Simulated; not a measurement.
```xyz
21

Mo    0.1110    0.5915   -0.9769
C     0.0834   -1.1304    1.2078
C     0.0362   -2.5127    1.4010
C    -0.0115   -3.7396    1.5473
C     1.3208   -0.4051    1.0298
C     1.3624    1.0073    1.0146
C     0.1424    1.7816    1.0326
C    -1.0973    1.0796    1.0029
C    -1.1242   -0.3356    0.9153
H    -0.0551   -4.8083    1.7001
H     2.2662   -0.9679    1.0104
H     2.3311    1.5241    0.9588
H     0.1710    2.8771    1.0931
H    -2.0388    1.6470    0.9518
H    -2.0897   -0.8521    0.8278
C     0.8356    2.0577   -2.1033
O     1.1703    2.9454   -2.7846
C    -1.4914    0.9671   -2.0494
O    -2.4543    1.1963   -2.6680
C     0.2291   -1.0106   -2.1891
O     0.3028   -1.9127   -2.9221
```

Geometry: PBE-D4/def2-SVP; core potentials replace the inner electrons of Mo.

These are results of UKS PBE0-D4/def2-TZVP, not measurements.

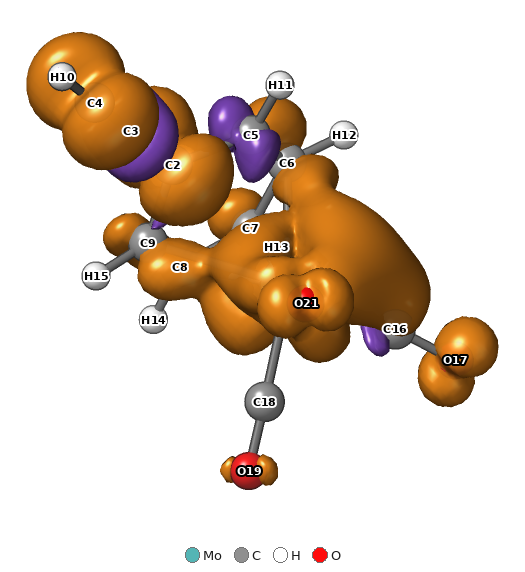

C₁₁H₆MoO₃ (triplet). Isosurfaces of the spin density at +0.02 (orange) and −0.02 e/Å³ (purple), seen at an oblique angle.

### Describe the spin distribution.

The unpaired spin (2 electrons) lies mostly on Mo1 (about 0.7), C2 (about 0.3), C4 (about 0.3), C16 (about 0.1), C20 (about 0.1), C6 (about 0.1) and O17 (about 0.1), in electrons by Hirshfeld's partition.

The PBE0-D4/def2-TZVP single point behind this (21 atoms in its input) took 7.5 s (wall time) on one NVIDIA H100 GPU, with 2 threads of AMD EPYC 7R13. Launch command: `dft run in.yaml --threads 2 --pin off --events-out ev --progress --plain --max-ram 20480MiB --backend cuda --devices 0, --max-vram 18GiB`. The host and GPU were shared, so the time is rough. The program was a development build.
